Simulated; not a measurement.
Single-point calculation, with input and output: AlGa3P4

AlGa3P4 (R3m, 8 atoms in the cell), computed with DFT, r2SCAN, plane waves, PAW.

The structure was built on a prototype by a generator; it need not be a known phase. The run did not end well. The geometry comes from this level: r2SCAN. Figures and captions count atoms from 1; the log counts them from 0 in places.

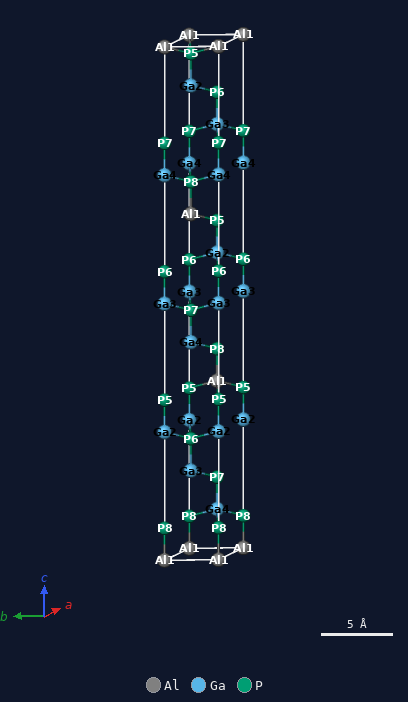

**Figure 1.** The structure as given in the input (ball-and-stick view of the cell 3 times as large as that of the calculation, set on its symmetry axes, seen at an oblique angle; atoms are numbered from 1 in the order of the input). An atom can appear more than once, as a periodic image. Near neighbours in the periodic cell (some may lie outside the picture): Al has 4 P at 2.36 to 2.37 Å; Ga has 4 P at 2.36 to 2.37 Å; P has 3 Al at 2.36 Å and 1 Ga at 2.37 Å; P has 4 Ga at 2.36 Å; P has 1 Al at 2.37 Å and 3 Ga at 2.36 Å.

What the run reported:

| quantity | value |
| --- | --- |
| outcome | stopped at the time limit |
| space group (tolerance 0.01 Å) | R3m (160) |
| hardware | 4 threads of AMD EPYC (Zen 5), 32 GiB of memory available, shared host |
| wall time | 4.4 min (CPU time 17 min) |
| peak memory | 5.6 GiB |

What went wrong:

The run was cut off by its time limit, so the output is incomplete.

Input file:
```yaml
crystal:
  lattice:
    - [1.9299123258, 1.1142354008, 12.6048426351]
    - [-1.9299123258, 1.1142354008, 12.6048426351]
    - [0.0, -2.2284708016, 12.6048426351]
  atoms:
    - { symbol: Al, position: [0.9999324624, -6.75376e-05, -6.75376e-05] }
    - { symbol: Ga, position: [0.2498673952, 0.2498673952, 0.2498673952] }
    - { symbol: Ga, position: [0.4999739738, 0.4999739738, 0.4999739738] }
    - { symbol: Ga, position: [0.7501843006, 0.7501843006, 0.7501843006] }
    - { symbol: P, position: [0.3124700842, 0.3124700842, 0.3124700842] }
    - { symbol: P, position: [0.5624054948, 0.5624054948, 0.5624054948] }
    - { symbol: P, position: [0.8125725578, 0.8125725578, 0.8125725578] }
    - { symbol: P, position: [0.062593731, 0.062593731, 0.062593731] }
kpoints:
  mp_grid: { grid: [6, 6, 6] }
hamiltonian:
  xc: r2scan
scf:
  occupations: { method: fixed }
dielectric: {}
```

Run as:
```bash
dft run input.yaml --threads 4 --pin off --max-ram 6451MiB --backend cpu --events-out ev --progress --plain --runs-dir out
```

Output:
```
Engine: dft, x86_64-unknown-linux-gnu
Pseudopotentials: kind: paw
Pseudopotential: Al, paw, valence charge 3, recommended cutoff 500 eV (meta_gga), Al.paw
Pseudopotential: Ga, paw, valence charge 13, recommended cutoff 500 eV (meta_gga), Ga.paw
Pseudopotential: P, paw, valence charge 5, recommended cutoff 500 eV (meta_gga), P.paw
Functional definition: r2SCAN
  parameter k0 = 0.174
  parameter k1 = 0.065
  parameter a1 = 4.9479
  exchange = r2scan_x(k0 = k0, k1 = k1, a1 = a1)
  correlation = r2scan_c
Crystal: 8 atoms, lattice volume = 162.631 Å³
Basis set: ecut = 500 eV, 4137 PW (Γ), exchange–correlation on 384×384×384 points (64 copies of the dense FFT grid, shifted against one another)
Bands: 39, of which v1, the nominal top of the filled ones, is band 31 counted from 1 (30 counted from 0)
Symmetry: 6 space group operations
k-points: 68 of 216 (irreducible under 2 space group operations, time reversal used)
Non-local potential: Al, projectors of the file, l = 0: 2, l = 1: 2, l = 2: 1
Non-local potential: Ga, projectors of the file, l = 0: 2, l = 1: 2, l = 2: 3, l = 3: 1
Non-local potential: P, projectors of the file, l = 0: 2, l = 1: 2, l = 2: 2
PAW form: soft (Blöchl's): semilocal exchange-correlation on the pseudo side does not see the compensation charge
PAW frozen core: Al, regenerated for the run's functional (the file was generated under x = pbe(κ = 0.804, μ = 0.2195149727645171), c = pbe(β = 0.06672455060314922))
PAW frozen core: Ga, regenerated for the run's functional (the file was generated under x = pbe(κ = 0.804, μ = 0.2195149727645171), c = pbe(β = 0.06672455060314922))
PAW frozen core: P, regenerated for the run's functional (the file was generated under x = pbe(κ = 0.804, μ = 0.2195149727645171), c = pbe(β = 0.06672455060314922))
PAW one-centre angular grid: Al, 302 points (default); XC on 160 Gauss nodes
PAW one-centre angular grid: Ga, 590 points (default); XC on 160 Gauss nodes
PAW one-centre angular grid: P, 302 points (default); XC on 160 Gauss nodes
Initial density: superposition of atomic densities (neutral atoms: chi_scale 0, normalization atom), corrected by the library's trained network
Initial wavefunctions: pseudopotential atomic-orbital guess
Functional: x = r2scan, c = r2scan; τ floored in thin density (d = 2e-4 eV/Å³)
SCF iter   1: F=—  HF=-14952.429080 eV  |F-HF|=—  |Δ(HF+E_count)|=         —  Δρ=7.44e-3  dr2=6.23e-2  dr2_τ=3.50e-2  ethr=1.77e-3  ⟨swp⟩=6.0  Hψ=10329  notcnv=0  defer=387
preconditioner: auto → Resta (q_TF=auto, 2.323 Å⁻¹)  ε∞=3.7  [insulator: Δε(μ)=1.824 eV  Ē_g=14.029 eV  n_scr=44 (ndim 8)  ℏωp=22.9 eV  f_vac=0.003  ε∞_Penn≈3.7]
SCF iter   2: F=—  HF=-14952.486334 eV  |F-HF|=—  |Δ(HF+E_count)|=   5.73e-2  Δρ=2.18e-3  dr2=6.03e-3  dr2_τ=2.70e-4  ethr=1.00e-4  ⟨swp⟩=3.0  Hψ=5581  notcnv=0  defer=408
SCF iter   3: F=—  HF=-14952.484908 eV  |F-HF|=—  |Δ(HF+E_count)|=   1.43e-3  Δρ=1.84e-3  dr2=3.13e-3  dr2_τ=3.86e-5  ethr=9.72e-6  ⟨swp⟩=2.0  Hψ=4693  notcnv=0  defer=408
SCF iter   4: F=—  HF=-14952.485040 eV  |F-HF|=—  |Δ(HF+E_count)|=   1.32e-4  Δρ=2.58e-4  dr2=1.35e-4  dr2_τ=3.67e-6  ethr=5.04e-6  ⟨swp⟩=2.1  Hψ=3219  notcnv=0  defer=408
SCF iter   5: F=—  HF=-14952.485039 eV  |F-HF|=—  |Δ(HF+E_count)|=   7.85e-7  Δρ=6.84e-5  dr2=9.17e-6  dr2_τ=4.37e-7  ethr=2.17e-7  ⟨swp⟩=3.0  Hψ=5371  notcnv=0  defer=408
SCF iter   6: F=—  HF=-14952.485043 eV  |F-HF|=—  |Δ(HF+E_count)|=   4.08e-6  Δρ=2.12e-5  dr2=1.99e-6  dr2_τ=5.73e-8  ethr=1.48e-8  ⟨swp⟩=2.1  Hψ=3413  notcnv=0  defer=407
SCF iter   7: F=—  HF=-14952.484973 eV  |F-HF|=—  |Δ(HF+E_count)|=   7.00e-5  Δρ=5.26e-6  dr2=8.31e-8  dr2_τ=1.19e-9  ethr=3.21e-9  ⟨swp⟩=2.3  Hψ=3359  notcnv=0  defer=407
SCF iter   8: F=—  HF=-14952.484973 eV  |F-HF|=—  |Δ(HF+E_count)|=   3.55e-8  Δρ=1.99e-6  dr2=1.17e-8  dr2_τ=2.23e-10  ethr=1.34e-10  ⟨swp⟩=2.2  Hψ=4574  notcnv=0  defer=407
SCF iter   9: F=—  HF=-14952.484973 eV  |F-HF|=—  |Δ(HF+E_count)|=   2.99e-9  Δρ=6.95e-7  dr2=8.73e-10  dr2_τ=2.81e-11  ethr=1.89e-11  ⟨swp⟩=2.2  Hψ=4576  notcnv=0  defer=407
SCF iter  10: F=—  HF=-14952.484973 eV  |F-HF|=—  |Δ(HF+E_count)|=  1.29e-10  Δρ=2.49e-7  dr2=1.57e-10  dr2_τ=2.29e-12  ethr=1.00e-12  ⟨swp⟩=13.7  Hψ=13063  notcnv=0
SCF iter  11: F=-14952.484973 eV  HF=-14952.484973 eV  |F-HF|=1.27e-11  |Δ(HF+E_count)|=  2.36e-11  Δρ=1.14e-7  dr2=2.67e-11  dr2_τ=4.29e-13  ethr=1.00e-12  ⟨swp⟩=3.0  Hψ=6471  notcnv=0
SCF 1 converged in 11 iterations: F = -14952.484973 eV  dr2 = 2.67e-11
  greatest PAW one-centre occupation: 0.993 electrons in one spin orbital (limit 2), on the Ga atom at site 1 (counted from 0), in its partial waves of l = 2
NSCF: frozen V_eff on 5 k-points
DFPT response loops at Γ: preconditioner auto → Resta (q_TF=auto, 2.323 Å⁻¹)  ε∞=5.7 (no band partly filled); β = 1.00, the filter's whole step (`scf.mixing.beta` (0.50) is not read by the response loops at its default; to damp them type it under 1.00, their step now; it binds the ground state too); Broyden in place of MSR1
── the response to a field inside a basis, on 12×12×12 k-points: an SCF that follows is theirs, and a resumed run solves both again ──
Bands: 32, of which v1, the nominal top of the filled ones, is band 31 counted from 1 (30 counted from 0)
k-points: 182 of 1728 (time reversal used)
Initial density: handed on by an earlier stage of this run
Initial wavefunctions: pseudopotential atomic-orbital guess (no wavefunctions were taken with the density)
Eigensolver: Dense (182 Hₖ)
SCF iter   1: F=—  HF=-14952.251440 eV  |F-HF|=—  |Δ(HF+E_count)|=         —  Δρ=4.99e-4  dr2=2.58e-4  dr2_τ=1.88e-5  ethr=1.00e-1
preconditioner: auto → Resta (q_TF=auto, 2.323 Å⁻¹)  ε∞=4.3  [insulator: Δε(μ)=1.876 eV  Ē_g=12.544 eV  n_scr=44 (ndim 8)  ℏωp=22.9 eV  f_vac=0.001  ε∞_Penn≈4.3]
SCF iter   2: F=—  HF=-14952.251529 eV  |F-HF|=—  |Δ(HF+E_count)|=   8.98e-5  Δρ=2.91e-4  dr2=8.59e-5  dr2_τ=2.60e-6  ethr=4.16e-7
SCF iter   3: F=—  HF=-14952.251584 eV  |F-HF|=—  |Δ(HF+E_count)|=   5.50e-5  Δρ=1.22e-4  dr2=1.92e-5  dr2_τ=3.61e-7  ethr=1.38e-7
SCF iter   4: F=—  HF=-14952.251592 eV  |F-HF|=—  |Δ(HF+E_count)|=   7.55e-6  Δρ=1.93e-5  dr2=6.47e-7  dr2_τ=1.99e-8  ethr=3.10e-8
SCF iter   5: F=-14952.251592 eV  HF=-14952.251592 eV  |F-HF|=2.80e-9  |Δ(HF+E_count)|=   4.34e-7  Δρ=5.02e-6  dr2=4.33e-8  dr2_τ=1.63e-9  ethr=1.04e-9
SCF 1 converged in 5 iterations: F = -14952.251592 eV  dr2 = 4.33e-8
── the response to a field inside a basis, on 10×10×10 k-points: an SCF that follows is theirs, and a resumed run solves both again ──
k-points: 110 of 1000 (time reversal used)
Eigensolver: Dense (110 Hₖ)
SCF iter   1: F=—  HF=-14952.251381 eV  |F-HF|=—  |Δ(HF+E_count)|=         —  Δρ=4.97e-4  dr2=2.52e-4  dr2_τ=1.87e-5  ethr=1.00e-1
preconditioner: auto → Resta (q_TF=auto, 2.323 Å⁻¹)  ε∞=4.3  [insulator: Δε(μ)=1.878 eV  Ē_g=12.544 eV  n_scr=44 (ndim 8)  ℏωp=22.9 eV  f_vac=0.001  ε∞_Penn≈4.3]
SCF iter   2: F=—  HF=-14952.251471 eV  |F-HF|=—  |Δ(HF+E_count)|=   9.04e-5  Δρ=2.89e-4  dr2=8.41e-5  dr2_τ=2.58e-6  ethr=4.06e-7
SCF iter   3: F=—  HF=-14952.251526 eV  |F-HF|=—  |Δ(HF+E_count)|=   5.47e-5  Δρ=1.22e-4  dr2=1.90e-5  dr2_τ=3.61e-7  ethr=1.36e-7
SCF iter   4: F=—  HF=-14952.251534 eV  |F-HF|=—  |Δ(HF+E_count)|=   7.71e-6  Δρ=1.91e-5  dr2=6.34e-7  dr2_τ=1.97e-8  ethr=3.06e-8
Step cancelled. What follows is not a result of the run: it is the report of the run's own solve, on kpoints, which converged after 11 SCF iterations.
Free energy (F): -14952.484973 eV
Harris-Foulkes:  -14952.484973 eV  (|F-HF|=1.27e-11)
Internal energy: -14952.484973 eV  (E = F + TS)
E sigma→0 (E₀):  -14952.484973 eV
Fermi energy:    6.383356 eV
--- Per-component energies (eV) ---
  E_band       = -213.987899
  E_kinetic    = 650.392759
  E_local      = -7812.375208  (includes V_loc(G=0)·N_el)
  E_nonlocal   = 1424.930852
  E_hartree    = 3641.465870
  E_xc         = -458.530027
  E_vxc        = -471.016430  (∫ρ·V_xc dr)
  E_paw        = -8788.871192  (= ΣΔE_a)
  E_vpaw       = -1310.954296  (= ΣTr[D̂ρ^β])
  E_aug_tail   = -0.000115  (compensation charges beyond the density's cutoff)
  E_vtau       = 22.102802  (kinetic-family band-sum trace: ∫τ·v_τ [+ j·A + Jᵃ·Aᵃ] dr)
  E_ewald      = -3607.115225
  E_core_change = -2.382686  (= ΣΔE_core)
  E_smearing   = -0.000000  (= −TS)
  E_closure    = -0.000000  (closes the sum)
  Σ components = -14952.484973   (vs F -14952.484973, Δ=0.00e0)
--- Band table (eV; the first three rows and the last of 68) ---
  k-point 0: bands = ["-8.5889", "-8.5606", "-8.5189", "-8.5090", "-8.5090", "-8.4905", "-8.4905", "-8.4769", "-8.4769", "-8.4112", "-8.4112", "-8.3895", "-8.3895", "-8.3840", "-8.3840", "-6.4194", "-5.7111", "-5.4826", "-4.3219", "-0.1902", "2.4315", "2.7502", "5.2616", "5.2616", "5.6404", "5.6404", "5.8100", "5.8100", "6.3579", "6.3834", "6.3834", "8.5523", "8.8843", "9.0212", "9.8041", "10.7164", "10.7164", "10.7229", "11.4038"]
  k-point 1: bands = ["-8.5959", "-8.5702", "-8.5282", "-8.5173", "-8.4998", "-8.4853", "-8.4812", "-8.4710", "-8.4660", "-8.4162", "-8.4100", "-8.3965", "-8.3893", "-8.3872", "-8.3809", "-6.0923", "-5.4283", "-5.1748", "-4.0874", "-0.0080", "2.1468", "2.7048", "3.7474", "4.0249", "4.3263", "4.8310", "4.8662", "4.9456", "5.7070", "5.9244", "6.0568", "9.4420", "9.5546", "9.7902", "10.3498", "10.9130", "11.0173", "11.4099", "11.5474"]
  k-point 2: bands = ["-8.6183", "-8.5949", "-8.5581", "-8.5142", "-8.4843", "-8.4721", "-8.4650", "-8.4543", "-8.4462", "-8.4266", "-8.4088", "-8.4039", "-8.3908", "-8.3843", "-8.3745", "-5.2064", "-4.6411", "-4.4361", "-3.5697", "-0.0093", "0.6390", "1.4374", "1.8008", "2.5271", "3.6433", "4.1460", "4.1816", "4.2044", "5.1864", "5.2695", "5.2719", "8.4991", "8.9339", "9.4142", "9.6629", "9.9974", "11.2474", "11.5700", "11.8359"]
  k-point 67: bands = ["-8.5892", "-8.5597", "-8.5194", "-8.5090", "-8.5090", "-8.4905", "-8.4905", "-8.4769", "-8.4769", "-8.4112", "-8.4112", "-8.3895", "-8.3895", "-8.3840", "-8.3840", "-6.3073", "-6.0865", "-4.8816", "-4.7115", "0.5170", "0.8316", "4.6958", "5.0044", "5.3222", "5.3222", "5.4533", "5.4533", "6.0594", "6.0594", "6.2519", "6.2519", "8.6413", "8.8283", "9.3517", "10.0250", "10.9954", "10.9954", "11.1399", "11.1399"]
End of that report.
Error: SIGTERM received: cancelled by the caller after 4 completed SCF iterations
```
